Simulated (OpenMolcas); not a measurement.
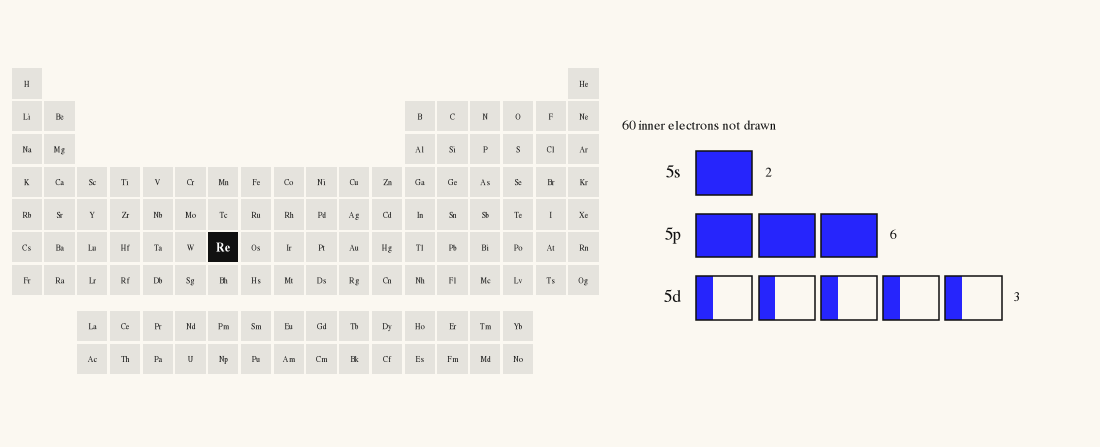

Left, the place of rhenium in the periodic table; right, the outer shells of the leading configuration of the lowest level: a box for each of the 2l + 1 orbitals, shaded by the share of the shell that is filled, with the electron count at the right.

**Run report: Re⁴⁺ complex, multiconfigurational calculation (part 1 of 2)**

Re⁴⁺ with 6 ligands (F; octahedron, 1.976 Å), embedded in Cs2GeF6 by model potentials and point charges, whose field is part of the energies. Computed at this level: state-averaged CASSCF, active space 3 electrons in the shell 5d, basis ANO-RCC-VDZP on the metal and ANO-RCC-VDZP on the ligands, DKH2 scalar Hamiltonian, spin-orbit coupling by RASSI with atomic mean-field integrals (OpenMolcas).

**The input**
```
&GATEWAY
Basis set
Re.ANO-RCC-VDZP.
Re1 0.0 0.0 0.0 Angstrom
End of basis
Basis set
F.ANO-RCC-VDZP.
L1 1.976000 0.000000 0.000000 Angstrom
L2 0.000000 1.976000 0.000000 Angstrom
L3 0.000000 0.000000 1.976000 Angstrom
End of basis
Basis set
Cs.EMB-AIMP.Seijo.0s.0s.ECP.Cs2GeF6.
PseudoCharge
* 16 symmetry-unique lattice sites within 7.6 angstrom
End of basis
Basis set
F.EMB-AIMP.Seijo.0s.0s.ECP.Cs2GeF6.
PseudoCharge
* 27 symmetry-unique lattice sites within 7.6 angstrom
End of basis
Basis set
Ge.EMB-AIMP.Seijo.0s.0s.ECP.Cs2GeF6.
PseudoCharge
* 6 symmetry-unique lattice sites within 7.6 angstrom
End of basis
Symmetry
XYZ
AngMom=0.0 0.0 0.0
AMFI
RICD
XField
1358 Angstrom 0
* Evjen-weighted lattice charges
&SEWARD
&RASSCF
FileOrb=start.orb
Symmetry=1
Spin=4
nActEl=3 0 0
Inactive=30 34
Ras2=5 0
CIRoot=10 10 1
SDav=10
CIMx=300
Iter=150 100
PrWF=0.3
OrbListing=Nothing
MaxOrb=0
LevShft=1.0
>>> COPY $Project.JobIph JOB001
&RASSCF
FileOrb=start.orb
Symmetry=1
Spin=2
nActEl=3 0 0
Inactive=30 34
Ras2=5 0
CIRoot=40 40 1
SDav=40
CIMx=300
Iter=150 100
PrWF=0.3
OrbListing=Nothing
MaxOrb=0
LevShft=1.0
>>> COPY $Project.JobIph JOB002
&RASSI
NrOfJobIphs=2 10 40
1 2 3 4 5 6 7 8 9 10
1 2 3 4 5 6 7 8 9 10 11 12 13 14 15 16 17 18 19 20 21 22 23 24 25 26 27
28 29 30 31 32 33 34 35 36 37 38 39 40
IphNames
JOB001
JOB002
EJob
SpinOrbit
DIPRint=1.0
SOCoupling=1000.0
Subsets=2
Property=9
'ANGMOM' 1 'ANGMOM' 2 'ANGMOM' 3 'MLTPL  1' 1 'MLTPL  1' 2 'MLTPL  1' 3
'AMFI' 1 'AMFI' 2 'AMFI' 3
SOProperty=3
'ANGMOM' 1 'ANGMOM' 2 'ANGMOM' 3
```

The file start.orb holds starting orbitals from an earlier step. A driver script formed the levels outside the program, from RASSI's spin-orbit matrix and the active-space energies, averaged over the components of each term or state.

Hardware: 1 thread of Arm Neoverse V2, 24 GiB of memory available, shared host.

Launched with:
```bash
OMP_NUM_THREADS=1 MOLCAS_MEM=2457 MOLCAS_PROJECT=a pymolcas a.inp > a.log  # once for each step of the input, in one work folder
```

**The program's output (extracts)**
```
--- SEWARD ---
Basis set label: RE.ANO-RCC...7S6P4D2F1G.

      Electronic valence basis set:
      ------------------
      Associated Effective Charge  75.000000 au
      Associated Actual Charge     75.000000 au
      Nuclear Model: Point charge

      Shell  nPrim  nBasis  Cartesian Spherical Contaminant
         s      24       7        X
         p      21       6        X
         d      15       4                 X
         f      11       2                 X
         g       4       1                 X
                  Relativistic Douglas-Kroll-Hess integrals:
                    - DKH order of Hamiltonian: 2
                    - DKH order of Properties : 0
                  Atomic mean-field integrals
--- RASSCF ---
Wave function specifications:
      -----------------------------

      Number of closed shell electrons         128
      Number of electrons in active shells       3
      Max number of holes in RAS1 space          0
      Max nr of electrons in RAS3 space          0
      Number of inactive orbitals               64
      Number of active orbitals                  5
      Number of secondary orbitals              83
      Spin quantum number                      1.5
      State symmetry                             1
Orbital specifications:
      -----------------------

      Symmetry species                           1   2
                                                ag  au
      Frozen orbitals                            0   0
      Inactive orbitals                         30  34
      Active orbitals                            5   0
      RAS1 orbitals                              0   0
      RAS2 orbitals                              5   0
      RAS3 orbitals                              0   0
      Secondary orbitals                        43  40
      Deleted orbitals                           0   0
      Number of basis functions                 78  74
      Number of CSFs                            10
      Number of root(s) required                10
      Iter CI   SX   CI       RASSCF       Energy    max ROT     max BLB   max BLB  Level Ln srch  Step   QN
          iter iter root      energy       change     param      element    value   shift minimum  type update
 Nr of preliminary CI iterations:   1
      Total energies have been shifted. Add               -17000.00 au
        1   1   10    0  -273.22293228    0.00E+00  -1.04E-01*  22  42 2  2.85E-01*  0.98   0.00    SX    NO
        2   1   11    0  -274.18850483   -9.66E-01* -9.75E-02   30  33 1  1.84E-01*  0.68   0.00    SX    NO
        3   1   11    0  -274.37853075   -1.90E-01* -4.17E-02   30  33 1  7.83E-02*  0.64   0.00    SX    NO
        4   1   10    0  -274.41080866   -3.23E-02*  1.72E-02   30  33 1  3.34E-02*  0.67   0.00    SX    NO
        5   1   10    0  -274.41802756   -7.22E-03*  1.95E-02   30  33 1  1.87E-02*  0.68   1.65    QN   YES
        6   1    9    0  -274.42063681   -2.61E-03*  2.85E-03   13  38 2 -1.05E-02*  0.69   0.93    QN   YES
        7   1    8    0  -274.42077869   -1.42E-04*  4.79E-04   17  45 2 -1.84E-03*  0.68   1.02    QN   YES
        8   1    8    0  -274.42078966   -1.10E-05*  2.23E-04   13  38 2  5.58E-04*  0.68   1.47    LS   YES
        9   1    7    0  -274.42079092   -1.27E-06*  1.25E-04    8  46 2  3.27E-04*  0.68   1.02    QN   YES
       10   1    7    0  -274.42079150   -5.73E-07* -7.23E-05   19  47 2  1.02E-04*  0.68   1.37    QN   YES
       11   1    6    0  -274.42079162   -1.23E-07*  2.77E-05    7  45 2 -3.83E-05   0.68   1.19    QN   YES
       12   1    5    0  -274.42079163   -1.13E-08* -1.16E-05    9  47 2 -1.38E-05   0.68   1.27    QN   YES
       13   1    5    0  -274.42079163   -1.83E-09  -4.62E-06   27  42 2 -4.73E-06   0.68   1.36    QN   YES
      Convergence after 13 iterations
       14   1    5    0  -274.42079163   -4.62E-10  -4.62E-06   22  49 2  3.34E-06   0.68   1.36    QN   YES
      Natural orbitals and occupation numbers for root  1
      sym 1:   1.000000   1.000000  -0.000000   1.000000   0.000000
      Natural orbitals and occupation numbers for root  2
      sym 1:   1.000000   0.871557   0.871557   0.128443   0.128443
      Natural orbitals and occupation numbers for root  3
      sym 1:   1.000000   0.128404   0.871596   0.871596   0.128404
::    RASSCF root number  1 Total energy: -17274.62552225
::    RASSCF root number  2 Total energy: -17274.46641867
::    RASSCF root number  3 Total energy: -17274.46641867
::    RASSCF root number  4 Total energy: -17274.46641867
::    RASSCF root number  5 Total energy: -17274.43054860
::    RASSCF root number  6 Total energy: -17274.43054860
::    RASSCF root number  7 Total energy: -17274.43054860
::    RASSCF root number  8 Total energy: -17274.29716409
::    RASSCF root number  9 Total energy: -17274.29716409
::    RASSCF root number 10 Total energy: -17274.29716409
--- RASSCF ---
Wave function specifications:
      -----------------------------

      Number of closed shell electrons         128
      Number of electrons in active shells       3
      Max number of holes in RAS1 space          0
      Max nr of electrons in RAS3 space          0
      Number of inactive orbitals               64
      Number of active orbitals                  5
      Number of secondary orbitals              83
      Spin quantum number                      0.5
      State symmetry                             1
Orbital specifications:
      -----------------------

      Symmetry species                           1   2
                                                ag  au
      Frozen orbitals                            0   0
      Inactive orbitals                         30  34
      Active orbitals                            5   0
      RAS1 orbitals                              0   0
      RAS2 orbitals                              5   0
      RAS3 orbitals                              0   0
      Secondary orbitals                        43  40
      Deleted orbitals                           0   0
      Number of basis functions                 78  74
      Number of CSFs                            40
      Number of root(s) required                40
      Iter CI   SX   CI       RASSCF       Energy    max ROT     max BLB   max BLB  Level Ln srch  Step   QN
          iter iter root      energy       change     param      element    value   shift minimum  type update
 Nr of preliminary CI iterations:   1
      Total energies have been shifted. Add               -17000.00 au
        1   1   10    0  -274.34969163    0.00E+00  -6.65E-03   31  46 1 -7.08E-03*  0.64   0.00    SX    NO
        2   1    9    0  -274.35019680   -5.05E-04*  2.67E-03   27  31 1 -4.08E-03*  0.64   0.00    SX    NO
        3   1    9    0  -274.35032048   -1.24E-04*  1.35E-03   27  31 1 -2.32E-03*  0.64   0.00    SX    NO
        4   1    8    0  -274.35035521   -3.47E-05*  8.50E-04   27  31 1 -1.46E-03*  0.64   0.00    SX    NO
        5   1    8    0  -274.35036570   -1.05E-05*  8.16E-04   27  31 1 -8.16E-04*  0.64   1.96    LS   YES
        6   1    8    0  -274.35036903   -3.33E-06* -3.94E-04   16  38 2 -1.41E-03*  0.64   1.00    QN   YES
        7   1    8    0  -274.35037041   -1.38E-06*  1.54E-04   16  38 2  6.48E-04*  0.64   0.72    QN   YES
        8   1    7    0  -274.35037082   -4.05E-07*  6.32E-05   24  45 1 -9.11E-05   0.64   1.18    QN   YES
        9   1    6    0  -274.35037088   -6.14E-08*  4.49E-05   22  33 1 -4.94E-05   0.64   1.71    LS   YES
       10   1    6    0  -274.35037089   -1.26E-08* -2.45E-05   16  38 2 -9.43E-05   0.64   0.98    QN   YES
       11   1    5    0  -274.35037090   -9.03E-09  -9.75E-06   16  38 2 -2.10E-05   0.64   1.41    QN   YES
      Convergence after 11 iterations
       12   1    5    0  -274.35037090   -1.27E-09  -9.75E-06   26  43 2  3.89E-06   0.64   1.41    QN   YES
      Natural orbitals and occupation numbers for root  1
      sym 1:   0.989093   0.999376   0.001514   0.999277   0.010740
      Natural orbitals and occupation numbers for root  2
      sym 1:   1.002738   0.992455   0.010740   0.992554   0.001514
      Natural orbitals and occupation numbers for root  3
      sym 1:   0.999876   0.998857   0.002849   0.995951   0.002468
::    RASSCF root number  1 Total energy: -17274.56187872
::    RASSCF root number  2 Total energy: -17274.56187872
::    RASSCF root number  3 Total energy: -17274.55914573
::    RASSCF root number  4 Total energy: -17274.55914573
::    RASSCF root number  5 Total energy: -17274.55914573
::    RASSCF root number  6 Total energy: -17274.52331523
::    RASSCF root number  7 Total energy: -17274.52331523
::    RASSCF root number  8 Total energy: -17274.52331523
::    RASSCF root number  9 Total energy: -17274.41664814
::    RASSCF root number 10 Total energy: -17274.40795198
::    RASSCF root number 11 Total energy: -17274.40795198
::    RASSCF root number 12 Total energy: -17274.40795198
::    RASSCF root number 13 Total energy: -17274.40514711
::    RASSCF root number 14 Total energy: -17274.40514711
::    RASSCF root number 15 Total energy: -17274.40514711
::    RASSCF root number 16 Total energy: -17274.39768424
::    RASSCF root number 17 Total energy: -17274.39768424
::    RASSCF root number 18 Total energy: -17274.38219482
::    RASSCF root number 19 Total energy: -17274.38219482
::    RASSCF root number 20 Total energy: -17274.38219482
::    RASSCF root number 21 Total energy: -17274.36321192
::    RASSCF root number 22 Total energy: -17274.36321192
::    RASSCF root number 23 Total energy: -17274.36321192
::    RASSCF root number 24 Total energy: -17274.35261245
::    RASSCF root number 25 Total energy: -17274.30754947
::    RASSCF root number 26 Total energy: -17274.30754947
::    RASSCF root number 27 Total energy: -17274.25164231
::    RASSCF root number 28 Total energy: -17274.25164231
::    RASSCF root number 29 Total energy: -17274.25164231
::    RASSCF root number 30 Total energy: -17274.24512810
```

(Continued in part 2.) Outcome of the run: converged.

Timing: the OpenMolcas run behind this (15 atoms in its input) took 28 s of wall time on one thread of Arm Neoverse V2. The machine was shared with other jobs.
